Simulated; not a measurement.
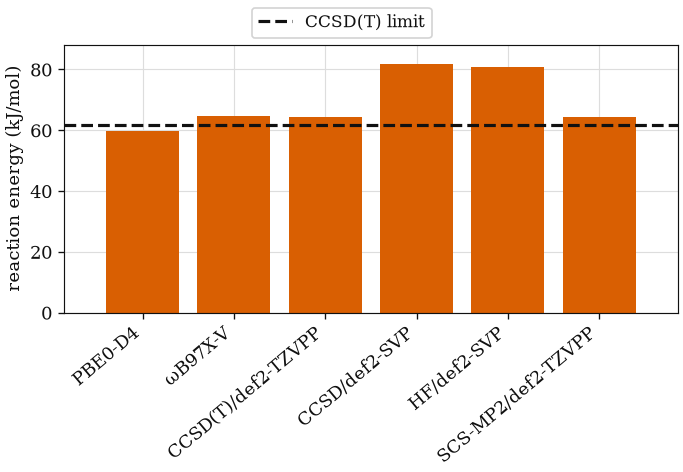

Electronic reaction energy of BSiH₄O₂F (BO[SiH](O)F) + BH₃S (BS) → B₂H₄S (BSB) + SiH₃O₂F (O[SiH](O)F) (SMILES in brackets) at several levels (functionals in def2-TZVPP unless a basis is named), isolated molecules at PBE0-D4 triple-zeta geometries, minima by their frequencies, no zero-point or thermal terms. The line is frozen-core CCSD(T) at the basis limit (MP2 extrapolated from triple and quadruple zeta, plus CCSD(T) less MP2 in a smaller set). The distance of CCSD(T)/def2-TZVPP, CCSD/def2-SVP, HF/def2-SVP and SCS-MP2/def2-TZVPP to the limit includes basis error.

Question: What range do the values span, the line included?

Answer: From 59.9 kJ/mol (PBE0-D4) to 81.7 kJ/mol (CCSD/def2-SVP).

Question: Give the values.

Answer:
```tsv
level	kJ/mol	less CCSD(T) limit
PBE0-D4	59.9	−2.0
ωB97X-V	64.7	2.9
CCSD(T)/def2-TZVPP	64.5	2.6
CCSD/def2-SVP	81.7	19.8
HF/def2-SVP	80.9	19.0
SCS-MP2/def2-TZVPP	64.4	2.5
CCSD(T) limit	61.9	0.0
```

Known limits of this run: one conformer of each flexible molecule.
